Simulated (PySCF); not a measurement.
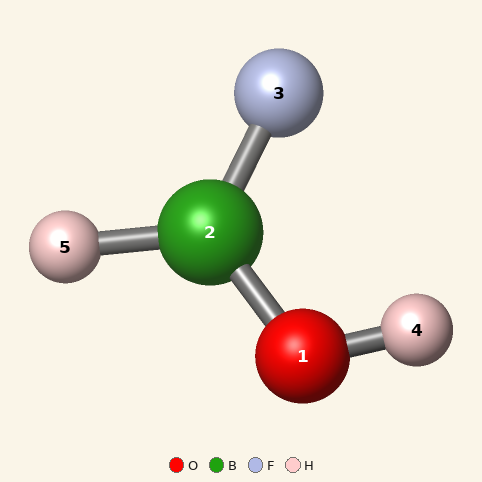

Numbered structure. Computed geometry: PBE0-D3(BJ)/def2-SVP optimisation. No frequency run is at hand to confirm it as a minimum.

Give these bond angles: B2–O1–H4, O1–B2–F3, O1–B2–H5, F3–B2–H5.

| angle | degrees |
| --- | --- |
| B2–O1–H4 | 112.7 |
| O1–B2–F3 | 120.0 |
| O1–B2–H5 | 120.3 |
| F3–B2–H5 | 119.8 |

Cost: the PBE0-D3(BJ)/def2-SVP geometry optimisation behind this (5 atoms in its input) took 4.8 s of wall time on one thread (processor not recorded).
